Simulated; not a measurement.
**Molecular dynamics of SiH5SOF (part 1 of 3)**

System: SiH5SOF.
Method: RHF/def2-SVP.

It belongs to a series of runs on one base structure; here: dynamics from the highest image of the converged band. Figures and captions count atoms from 1; the log counts them from 0 in places.

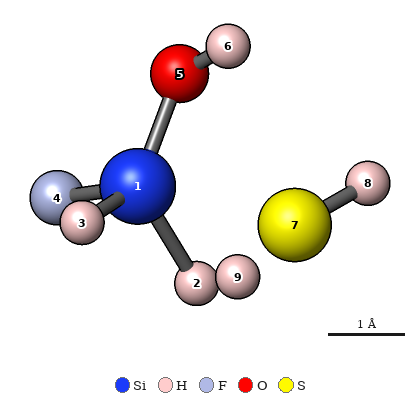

**Figure 1.** The structure as given in the input (ball-and-stick view, seen at a tilt; atoms are numbered from 1 in the order of the input). Bond lengths as drawn: F–Si 1.61 Å, H–O 0.95 Å, H–S 1.34 Å, H–Si 1.45 to 1.69 Å and O–Si 1.62 Å.

## The input
```yaml
crystal:
  periodic: [false, false, false]
  atoms:
    - { symbol: Si, position_ang: [-0.002095, -0.17992, -0.006348] }
    - { symbol: H, position_ang: [0.194415, 0.081533, 1.649072] }
    - { symbol: H, position_ang: [1.217094, 0.15489, -0.717666] }
    - { symbol: F, position_ang: [-0.798673, 1.219796, 0.041123] }
    - { symbol: O, position_ang: [-1.199032, -1.168081, -0.461723] }
    - { symbol: H, position_ang: [-0.992129, -2.080407, -0.596386] }
    - { symbol: S, position_ang: [1.380373, -2.195002, 0.843166] }
    - { symbol: H, position_ang: [0.423725, -2.912612, 1.445398] }
    - { symbol: H, position_ang: [0.67292, -0.677198, 1.565564] }
basis:
  gaussian: { orbitals: def2-SVP }
hamiltonian:
  xc: hf
md:
  timestep: 0.5
  n_steps: 200
  ensemble: nve
  temperature: 300.0
  initial_velocities: maxwell_boltzmann
  seed: 3449
```

Machine: 1 thread of Arm Neoverse V1, 24 GiB of memory available, shared host.

Run as:
```bash
dft run input.yaml --threads 1 --pin off --max-ram 2048MiB --backend cpu --events-out ev --progress --plain --runs-dir out
```

## Log
```
Engine: dft, aarch64-unknown-linux-gnu
Functional definition: HF
  exchange = exact_x
  correlation = 0
897 factors; integrals over basis functions are off by at most 3.7e-4 eV
mean field evaluation 1: about -23488.6199 eV, gradient 4.0e1 eV
mean field evaluation 2: about -23488.6495 eV, gradient 4.0e1 eV
mean field evaluation 4: about -23492.0787 eV, gradient 2.7e0 eV
mean field evaluation 8: about -23492.1124 eV, gradient 2.3e-4 eV
mean field -23492.11244415 eV, -863.3192087968 hartree, gradient 1.3e-5 eV, S^2 0.000000; 0 other end points of the search recorded, 0 dependent functions left out
the calculation of the forces begins
reference -23492.11244415 eV, -863.3192087968 hartree; 26, 26 occupied and 63, 63 virtual orbitals, 897 factors
md step     0: t =     0.00 fs  T =   300.0 K  F+E_penalty+E_count = -23492.11244415 eV  E_kin = 0.271446 eV  conserved = -23491.84099815 eV  (35 SCF iters)
these checks for a lower state are left out or cut short: starts, cluster_reference, orbital_swaps, neighbouring_geometries, increment
897 factors; integrals over basis functions are off by at most 3.7e-4 eV
mean field evaluation 16: about -23492.1048 eV, gradient 2.1e-3 eV
mean field -23492.10477641 eV, -863.3189270126 hartree, gradient 2.4e-5 eV, S^2 0.000000; 0 other end points of the search recorded, 0 dependent functions left out
the calculation of the forces begins
reference -23492.10477641 eV, -863.3189270126 hartree; 26, 26 occupied and 63, 63 virtual orbitals, 897 factors
md step     1: t =     0.50 fs  T =   291.9 K  F+E_penalty+E_count = -23492.10477641 eV  E_kin = 0.264073 eV  conserved = -23491.84070330 eV  (34 SCF iters)
[... from here on the SCF iterations and repeated set-up lines of each step are left out, up to the last step ...]
md step     2: t =     1.00 fs  T =   271.2 K  F+E_penalty+E_count = -23492.08556780 eV  E_kin = 0.245391 eV  conserved = -23491.84017698 eV  (24 SCF iters)
md step     3: t =     1.50 fs  T =   246.6 K  F+E_penalty+E_count = -23492.06278345 eV  E_kin = 0.223100 eV  conserved = -23491.83968392 eV  (24 SCF iters)
md step     4: t =     2.00 fs  T =   226.2 K  F+E_penalty+E_count = -23492.04406722 eV  E_kin = 0.204660 eV  conserved = -23491.83940720 eV  (24 SCF iters)
md step     5: t =     2.50 fs  T =   214.8 K  F+E_penalty+E_count = -23492.03374901 eV  E_kin = 0.194322 eV  conserved = -23491.83942689 eV  (24 SCF iters)
md step     6: t =     3.00 fs  T =   212.0 K  F+E_penalty+E_count = -23492.03150954 eV  E_kin = 0.191787 eV  conserved = -23491.83972280 eV  (25 SCF iters)
md step     7: t =     3.50 fs  T =   212.8 K  F+E_penalty+E_count = -23492.03273356 eV  E_kin = 0.192564 eV  conserved = -23491.84016968 eV  (25 SCF iters)
md step     8: t =     4.00 fs  T =   210.0 K  F+E_penalty+E_count = -23492.03059028 eV  E_kin = 0.190050 eV  conserved = -23491.84054035 eV  (24 SCF iters)
md step     9: t =     4.50 fs  T =   197.9 K  F+E_penalty+E_count = -23492.01964947 eV  E_kin = 0.179074 eV  conserved = -23491.84057505 eV  (24 SCF iters)
md step    10: t =     5.00 fs  T =   176.4 K  F+E_penalty+E_count = -23491.99979816 eV  E_kin = 0.159641 eV  conserved = -23491.84015734 eV  (24 SCF iters)
md step    11: t =     5.50 fs  T =   152.8 K  F+E_penalty+E_count = -23491.97773822 eV  E_kin = 0.138234 eV  conserved = -23491.83950395 eV  (25 SCF iters)
md step    12: t =     6.00 fs  T =   137.5 K  F+E_penalty+E_count = -23491.96348269 eV  E_kin = 0.124385 eV  conserved = -23491.83909743 eV  (24 SCF iters)
md step    13: t =     6.50 fs  T =   136.9 K  F+E_penalty+E_count = -23491.96316724 eV  E_kin = 0.123902 eV  conserved = -23491.83926517 eV  (24 SCF iters)
md step    14: t =     7.00 fs  T =   148.6 K  F+E_penalty+E_count = -23491.97429461 eV  E_kin = 0.134457 eV  conserved = -23491.83983758 eV  (24 SCF iters)
md step    15: t =     7.50 fs  T =   163.4 K  F+E_penalty+E_count = -23491.98817401 eV  E_kin = 0.147836 eV  conserved = -23491.84033840 eV  (24 SCF iters)
md step    16: t =     8.00 fs  T =   172.9 K  F+E_penalty+E_count = -23491.99692372 eV  E_kin = 0.156479 eV  conserved = -23491.84044437 eV  (24 SCF iters)
md step    17: t =     8.50 fs  T =   175.0 K  F+E_penalty+E_count = -23491.99849804 eV  E_kin = 0.158324 eV  conserved = -23491.84017440 eV  (24 SCF iters)
md step    18: t =     9.00 fs  T =   173.5 K  F+E_penalty+E_count = -23491.99670921 eV  E_kin = 0.156958 eV  conserved = -23491.83975147 eV  (24 SCF iters)
md step    19: t =     9.50 fs  T =   175.2 K  F+E_penalty+E_count = -23491.99797546 eV  E_kin = 0.158570 eV  conserved = -23491.83940579 eV  (24 SCF iters)
md step    20: t =    10.00 fs  T =   186.2 K  F+E_penalty+E_count = -23492.00771275 eV  E_kin = 0.168434 eV  conserved = -23491.83927884 eV  (23 SCF iters)
md step    21: t =    10.50 fs  T =   208.4 K  F+E_penalty+E_count = -23492.02799306 eV  E_kin = 0.188580 eV  conserved = -23491.83941268 eV  (24 SCF iters)
md step    22: t =    11.00 fs  T =   239.9 K  F+E_penalty+E_count = -23492.05679205 eV  E_kin = 0.217027 eV  conserved = -23491.83976466 eV  (24 SCF iters)
md step    23: t =    11.50 fs  T =   274.6 K  F+E_penalty+E_count = -23492.08868248 eV  E_kin = 0.248472 eV  conserved = -23491.84021075 eV  (24 SCF iters)
md step    24: t =    12.00 fs  T =   305.4 K  F+E_penalty+E_count = -23492.11688221 eV  E_kin = 0.276331 eV  conserved = -23491.84055107 eV  (24 SCF iters)
md step    25: t =    12.50 fs  T =   327.0 K  F+E_penalty+E_count = -23492.13645234 eV  E_kin = 0.295889 eV  conserved = -23491.84056373 eV  (24 SCF iters)
md step    26: t =    13.00 fs  T =   339.8 K  F+E_penalty+E_count = -23492.14762825 eV  E_kin = 0.307469 eV  conserved = -23491.84015909 eV  (24 SCF iters)
md step    27: t =    13.50 fs  T =   350.8 K  F+E_penalty+E_count = -23492.15691917 eV  E_kin = 0.317369 eV  conserved = -23491.83954998 eV  (24 SCF iters)
md step    28: t =    14.00 fs  T =   369.7 K  F+E_penalty+E_count = -23492.17366186 eV  E_kin = 0.334469 eV  conserved = -23491.83919283 eV  (30 SCF iters)
md step    29: t =    14.50 fs  T =   402.1 K  F+E_penalty+E_count = -23492.20322433 eV  E_kin = 0.363829 eV  conserved = -23491.83939496 eV  (24 SCF iters)
md step    30: t =    15.00 fs  T =   444.9 K  F+E_penalty+E_count = -23492.24257017 eV  E_kin = 0.402583 eV  conserved = -23491.83998729 eV  (24 SCF iters)
md step    31: t =    15.50 fs  T =   488.7 K  F+E_penalty+E_count = -23492.28271197 eV  E_kin = 0.442208 eV  conserved = -23491.84050425 eV  (24 SCF iters)
md step    32: t =    16.00 fs  T =   524.9 K  F+E_penalty+E_count = -23492.31556105 eV  E_kin = 0.474934 eV  conserved = -23491.84062744 eV  (24 SCF iters)
md step    33: t =    16.50 fs  T =   550.9 K  F+E_penalty+E_count = -23492.33885774 eV  E_kin = 0.498484 eV  conserved = -23491.84037376 eV  (24 SCF iters)
md step    34: t =    17.00 fs  T =   570.5 K  F+E_penalty+E_count = -23492.35619636 eV  E_kin = 0.516235 eV  conserved = -23491.83996177 eV  (24 SCF iters)
md step    35: t =    17.50 fs  T =   590.4 K  F+E_penalty+E_count = -23492.37383319 eV  E_kin = 0.534218 eV  conserved = -23491.83961492 eV  (24 SCF iters)
md step    36: t =    18.00 fs  T =   616.4 K  F+E_penalty+E_count = -23492.39718458 eV  E_kin = 0.557720 eV  conserved = -23491.83946507 eV  (35 SCF iters)
md step    37: t =    18.50 fs  T =   651.0 K  F+E_penalty+E_count = -23492.42862844 eV  E_kin = 0.589079 eV  conserved = -23491.83954936 eV  (34 SCF iters)
md step    38: t =    19.00 fs  T =   693.0 K  F+E_penalty+E_count = -23492.46683506 eV  E_kin = 0.627004 eV  conserved = -23491.83983088 eV  (35 SCF iters)
md step    39: t =    19.50 fs  T =   737.3 K  F+E_penalty+E_count = -23492.50735529 eV  E_kin = 0.667144 eV  conserved = -23491.84021143 eV  (35 SCF iters)
md step    40: t =    20.00 fs  T =   777.8 K  F+E_penalty+E_count = -23492.54430458 eV  E_kin = 0.703787 eV  conserved = -23491.84051804 eV  (35 SCF iters)
md step    41: t =    20.50 fs  T =   809.7 K  F+E_penalty+E_count = -23492.57316102 eV  E_kin = 0.732623 eV  conserved = -23491.84053828 eV  (35 SCF iters)
md step    42: t =    21.00 fs  T =   833.1 K  F+E_penalty+E_count = -23492.59397760 eV  E_kin = 0.753813 eV  conserved = -23491.84016498 eV  (35 SCF iters)
md step    43: t =    21.50 fs  T =   854.5 K  F+E_penalty+E_count = -23492.61273793 eV  E_kin = 0.773147 eV  conserved = -23491.83959071 eV  (35 SCF iters)
md step    44: t =    22.00 fs  T =   883.0 K  F+E_penalty+E_count = -23492.63822035 eV  E_kin = 0.798956 eV  conserved = -23491.83926482 eV  (35 SCF iters)
md step    45: t =    22.50 fs  T =   923.8 K  F+E_penalty+E_count = -23492.67534109 eV  E_kin = 0.835856 eV  conserved = -23491.83948543 eV  (35 SCF iters)
md step    46: t =    23.00 fs  T =   973.5 K  F+E_penalty+E_count = -23492.72086346 eV  E_kin = 0.880799 eV  conserved = -23491.84006448 eV  (35 SCF iters)
md step    47: t =    23.50 fs  T =  1022.9 K  F+E_penalty+E_count = -23492.76608576 eV  E_kin = 0.925552 eV  conserved = -23491.84053352 eV  (36 SCF iters)
md step    48: t =    24.00 fs  T =  1064.4 K  F+E_penalty+E_count = -23492.80370073 eV  E_kin = 0.963104 eV  conserved = -23491.84059719 eV  (35 SCF iters)
md step    49: t =    24.50 fs  T =  1096.4 K  F+E_penalty+E_count = -23492.83237619 eV  E_kin = 0.992078 eV  conserved = -23491.84029845 eV  (36 SCF iters)
md step    50: t =    25.00 fs  T =  1123.5 K  F+E_penalty+E_count = -23492.85639256 eV  E_kin = 1.016531 eV  conserved = -23491.83986130 eV  (35 SCF iters)
md step    51: t =    25.50 fs  T =  1152.6 K  F+E_penalty+E_count = -23492.88235673 eV  E_kin = 1.042859 eV  conserved = -23491.83949766 eV  (35 SCF iters)
md step    52: t =    26.00 fs  T =  1189.8 K  F+E_penalty+E_count = -23492.91585225 eV  E_kin = 1.076515 eV  conserved = -23491.83933681 eV  (35 SCF iters)
md step    53: t =    26.50 fs  T =  1237.7 K  F+E_penalty+E_count = -23492.95929676 eV  E_kin = 1.119862 eV  conserved = -23491.83943482 eV  (34 SCF iters)
md step    54: t =    27.00 fs  T =  1294.4 K  F+E_penalty+E_count = -23493.01100804 eV  E_kin = 1.171221 eV  conserved = -23491.83978696 eV  (35 SCF iters)
md step    55: t =    27.50 fs  T =  1354.0 K  F+E_penalty+E_count = -23493.06540869 eV  E_kin = 1.225108 eV  conserved = -23491.84030032 eV  (35 SCF iters)
md step    56: t =    28.00 fs  T =  1408.1 K  F+E_penalty+E_count = -23493.11480692 eV  E_kin = 1.274093 eV  conserved = -23491.84071390 eV  (35 SCF iters)
md step    57: t =    28.50 fs  T =  1450.6 K  F+E_penalty+E_count = -23493.15327184 eV  E_kin = 1.312531 eV  conserved = -23491.84074087 eV  (35 SCF iters)
md step    58: t =    29.00 fs  T =  1481.7 K  F+E_penalty+E_count = -23493.18097072 eV  E_kin = 1.340697 eV  conserved = -23491.84027378 eV  (34 SCF iters)
md step    59: t =    29.50 fs  T =  1509.5 K  F+E_penalty+E_count = -23493.20545052 eV  E_kin = 1.365833 eV  conserved = -23491.83961739 eV  (34 SCF iters)
md step    60: t =    30.00 fs  T =  1544.6 K  F+E_penalty+E_count = -23493.23690145 eV  E_kin = 1.397597 eV  conserved = -23491.83930432 eV  (35 SCF iters)
md step    61: t =    30.50 fs  T =  1592.1 K  F+E_penalty+E_count = -23493.28019734 eV  E_kin = 1.440600 eV  conserved = -23491.83959755 eV  (36 SCF iters)
md step    62: t =    31.00 fs  T =  1647.7 K  F+E_penalty+E_count = -23493.33108280 eV  E_kin = 1.490873 eV  conserved = -23491.84021007 eV  (35 SCF iters)
md step    63: t =    31.50 fs  T =  1701.6 K  F+E_penalty+E_count = -23493.38026485 eV  E_kin = 1.539618 eV  conserved = -23491.84064662 eV  (23 SCF iters)
md step    64: t =    32.00 fs  T =  1746.3 K  F+E_penalty+E_count = -23493.42074322 eV  E_kin = 1.580084 eV  conserved = -23491.84065917 eV  (24 SCF iters)
md step    65: t =    32.50 fs  T =  1781.0 K  F+E_penalty+E_count = -23493.45180373 eV  E_kin = 1.611487 eV  conserved = -23491.84031713 eV  (25 SCF iters)
md step    66: t =    33.00 fs  T =  1810.6 K  F+E_penalty+E_count = -23493.47816706 eV  E_kin = 1.638302 eV  conserved = -23491.83986507 eV  (24 SCF iters)
md step    67: t =    33.50 fs  T =  1842.4 K  F+E_penalty+E_count = -23493.50658634 eV  E_kin = 1.667083 eV  conserved = -23491.83950377 eV  (24 SCF iters)
md step    68: t =    34.00 fs  T =  1882.3 K  F+E_penalty+E_count = -23493.54252102 eV  E_kin = 1.703138 eV  conserved = -23491.83938315 eV  (36 SCF iters)
md step    69: t =    34.50 fs  T =  1932.0 K  F+E_penalty+E_count = -23493.58768370 eV  E_kin = 1.748105 eV  conserved = -23491.83957846 eV  (35 SCF iters)
md step    70: t =    35.00 fs  T =  1988.1 K  F+E_penalty+E_count = -23493.63890638 eV  E_kin = 1.798860 eV  conserved = -23491.84004591 eV  (36 SCF iters)
md step    71: t =    35.50 fs  T =  2042.8 K  F+E_penalty+E_count = -23493.68897767 eV  E_kin = 1.848401 eV  conserved = -23491.84057641 eV  (35 SCF iters)
md step    72: t =    36.00 fs  T =  2087.9 K  F+E_penalty+E_count = -23493.72998816 eV  E_kin = 1.889139 eV  conserved = -23491.84084917 eV  (34 SCF iters)
md step    73: t =    36.50 fs  T =  2119.4 K  F+E_penalty+E_count = -23493.75830832 eV  E_kin = 1.917712 eV  conserved = -23491.84059678 eV  (35 SCF iters)
md step    74: t =    37.00 fs  T =  2142.4 K  F+E_penalty+E_count = -23493.77835761 eV  E_kin = 1.938469 eV  conserved = -23491.83988868 eV  (35 SCF iters)
md step    75: t =    37.50 fs  T =  2168.5 K  F+E_penalty+E_count = -23493.80126431 eV  E_kin = 1.962069 eV  conserved = -23491.83919561 eV  (35 SCF iters)
md step    76: t =    38.00 fs  T =  2208.8 K  F+E_penalty+E_count = -23493.83759500 eV  E_kin = 1.998522 eV  conserved = -23491.83907275 eV  (35 SCF iters)
md step    77: t =    38.50 fs  T =  2265.3 K  F+E_penalty+E_count = -23493.88927993 eV  E_kin = 2.049679 eV  conserved = -23491.83960065 eV  (35 SCF iters)
md step    78: t =    39.00 fs  T =  2329.8 K  F+E_penalty+E_count = -23493.94835944 eV  E_kin = 2.108029 eV  conserved = -23491.84033081 eV  (35 SCF iters)
md step    79: t =    39.50 fs  T =  2390.3 K  F+E_penalty+E_count = -23494.00350468 eV  E_kin = 2.162755 eV  conserved = -23491.84075009 eV  (35 SCF iters)
md step    80: t =    40.00 fs  T =  2439.3 K  F+E_penalty+E_count = -23494.04778726 eV  E_kin = 2.207113 eV  conserved = -23491.84067469 eV  (35 SCF iters)
md step    81: t =    40.50 fs  T =  2477.3 K  F+E_penalty+E_count = -23494.08179260 eV  E_kin = 2.241545 eV  conserved = -23491.84024726 eV  (35 SCF iters)
md step    82: t =    41.00 fs  T =  2511.0 K  F+E_penalty+E_count = -23494.11172975 eV  E_kin = 2.271991 eV  conserved = -23491.83973855 eV  (35 SCF iters)
md step    83: t =    41.50 fs  T =  2548.4 K  F+E_penalty+E_count = -23494.14528378 eV  E_kin = 2.305882 eV  conserved = -23491.83940204 eV  (35 SCF iters)
md step    84: t =    42.00 fs  T =  2595.2 K  F+E_penalty+E_count = -23494.18759191 eV  E_kin = 2.348195 eV  conserved = -23491.83939686 eV  (34 SCF iters)
md step    85: t =    42.50 fs  T =  2651.3 K  F+E_penalty+E_count = -23494.23871042 eV  E_kin = 2.398971 eV  conserved = -23491.83973962 eV  (28 SCF iters)
md step    86: t =    43.00 fs  T =  2711.1 K  F+E_penalty+E_count = -23494.29337626 eV  E_kin = 2.453089 eV  conserved = -23491.84028771 eV  (38 SCF iters)
md step    87: t =    43.50 fs  T =  2765.8 K  F+E_penalty+E_count = -23494.34331493 eV  E_kin = 2.502545 eV  conserved = -23491.84077024 eV  (37 SCF iters)
md step    88: t =    44.00 fs  T =  2807.9 K  F+E_penalty+E_count = -23494.38151283 eV  E_kin = 2.540626 eV  conserved = -23491.84088685 eV  (34 SCF iters)
md step    89: t =    44.50 fs  T =  2836.2 K  F+E_penalty+E_count = -23494.40676374 eV  E_kin = 2.566270 eV  conserved = -23491.84049328 eV  (34 SCF iters)
md step    90: t =    45.00 fs  T =  2857.8 K  F+E_penalty+E_count = -23494.42558072 eV  E_kin = 2.585778 eV  conserved = -23491.83980257 eV  (34 SCF iters)
md step    91: t =    45.50 fs  T =  2883.8 K  F+E_penalty+E_count = -23494.44866353 eV  E_kin = 2.609314 eV  conserved = -23491.83934982 eV  (35 SCF iters)
md step    92: t =    46.00 fs  T =  2921.4 K  F+E_penalty+E_count = -23494.48285573 eV  E_kin = 2.643303 eV  conserved = -23491.83955229 eV  (34 SCF iters)
md step    93: t =    46.50 fs  T =  2967.2 K  F+E_penalty+E_count = -23494.52507817 eV  E_kin = 2.684807 eV  conserved = -23491.84027115 eV  (33 SCF iters)
md step    94: t =    47.00 fs  T =  3009.9 K  F+E_penalty+E_count = -23494.56436964 eV  E_kin = 2.723422 eV  conserved = -23491.84094729 eV  (37 SCF iters)
md step    95: t =    47.50 fs  T =  3038.2 K  F+E_penalty+E_count = -23494.59012198 eV  E_kin = 2.748986 eV  conserved = -23491.84113608 eV  (38 SCF iters)
md step    96: t =    48.00 fs  T =  3048.3 K  F+E_penalty+E_count = -23494.59892129 eV  E_kin = 2.758119 eV  conserved = -23491.84080239 eV  (37 SCF iters)
md step    97: t =    48.50 fs  T =  3045.0 K  F+E_penalty+E_count = -23494.59542111 eV  E_kin = 2.755207 eV  conserved = -23491.84021400 eV  (37 SCF iters)
md step    98: t =    49.00 fs  T =  3037.9 K  F+E_penalty+E_count = -23494.58844861 eV  E_kin = 2.748745 eV  conserved = -23491.83970372 eV  (37 SCF iters)
md step    99: t =    49.50 fs  T =  3035.3 K  F+E_penalty+E_count = -23494.58586661 eV  E_kin = 2.746367 eV  conserved = -23491.83950008 eV  (38 SCF iters)
md step   100: t =    50.00 fs  T =  3040.7 K  F+E_penalty+E_count = -23494.59091826 eV  E_kin = 2.751254 eV  conserved = -23491.83966395 eV  (38 SCF iters)
md step   101: t =    50.50 fs  T =  3051.5 K  F+E_penalty+E_count = -23494.60117614 eV  E_kin = 2.761073 eV  conserved = -23491.84010359 eV  (37 SCF iters)
md step   102: t =    51.00 fs  T =  3060.7 K  F+E_penalty+E_count = -23494.60995857 eV  E_kin = 2.769339 eV  conserved = -23491.84061919 eV  (38 SCF iters)
md step   103: t =    51.50 fs  T =  3059.8 K  F+E_penalty+E_count = -23494.60952719 eV  E_kin = 2.768577 eV  conserved = -23491.84094999 eV  (38 SCF iters)
md step   104: t =    52.00 fs  T =  3044.1 K  F+E_penalty+E_count = -23494.59522013 eV  E_kin = 2.754366 eV  conserved = -23491.84085460 eV  (38 SCF iters)
md step   105: t =    52.50 fs  T =  3015.8 K  F+E_penalty+E_count = -23494.56903437 eV  E_kin = 2.728745 eV  conserved = -23491.84028955 eV  (37 SCF iters)
md step   106: t =    53.00 fs  T =  2984.4 K  F+E_penalty+E_count = -23494.53994599 eV  E_kin = 2.700370 eV  conserved = -23491.83957583 eV  (38 SCF iters)
md step   107: t =    53.50 fs  T =  2961.5 K  F+E_penalty+E_count = -23494.51883993 eV  E_kin = 2.679587 eV  conserved = -23491.83925245 eV  (37 SCF iters)
md step   108: t =    54.00 fs  T =  2951.9 K  F+E_penalty+E_count = -23494.51054437 eV  E_kin = 2.670965 eV  conserved = -23491.83957971 eV  (37 SCF iters)
```

The run behind this (9 atoms in its input) took 4.7 min of wall time on one thread of Arm Neoverse V1. The machine was shared with other jobs. The program was a development build.
